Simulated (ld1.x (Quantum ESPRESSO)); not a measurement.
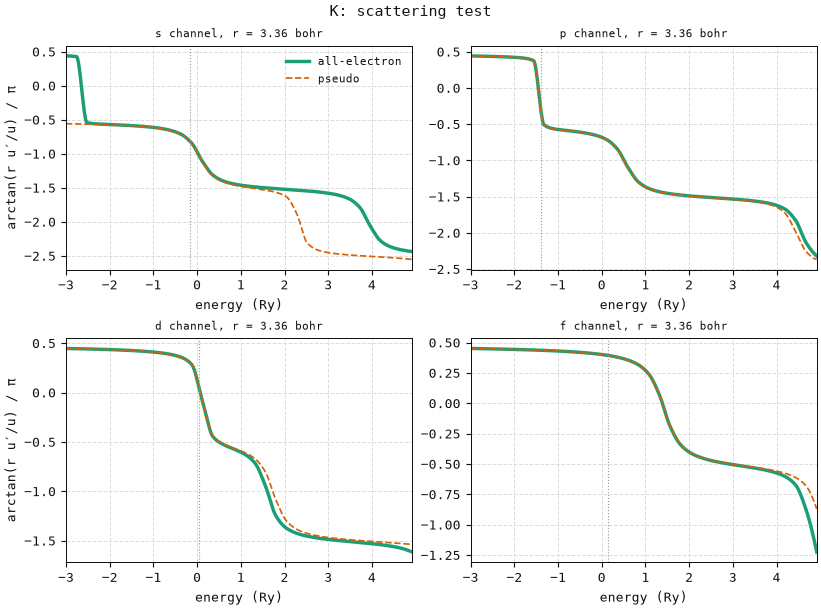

Unwrapped phase arctan(r u′/u) in units of π against energy, all-electron (solid) and pseudo (dashed); the pseudo phase is matched to the all-electron one at the reference energy. Here u = r R(r). A near-vertical step is a level narrower than the spacing of the points behind the curves. The dotted line marks the reference energy of the channel.

Potassium (K), norm-conserving Troullier–Martins (semilocal form), made with ld1.x (Quantum ESPRESSO) 7.5 (PBEsol, scalar-relativistic). Core [Ne] 3s2, reference 3p6 4s1 4p0. Waves: 4s (bound): rc 3.10 bohr; 3d channel at 0.05 Ry: rc 2.40 bohr; 4f channel at 0.15 Ry: rc 3.00 bohr; 3p (bound): rc 1.95 bohr. Local part: the p channel. Core correction: Bessel-smoothed model core inside 1.95 bohr.

Over which energies does the pseudo-atom scatter like the all-electron atom (phases within 0.05 rad)?

Answer. s: between about -2.5 and 0.9 Ry; p: up to about 3.8 Ry; d: up to about 1.1 Ry; f: up to about 4.0 Ry.

What does the plot say about ghosts?

Answer. Going away from the reference energies, the phases part by more than π/2 in: s at about 2.4 Ry (above its reference energy, pseudo phase lower); s at about -2.6 Ry (below its reference energy, pseudo phase lower, at the 3s core level, which only the all-electron atom has). Such a step is either a state that only one of the two atoms has or an ordinary level shifted in energy. The separate test gives: no ghost state below the valence levels in the s, d, f, p channels.

Cost: the calculation behind this needed 0.64 s on one thread (processor not recorded).
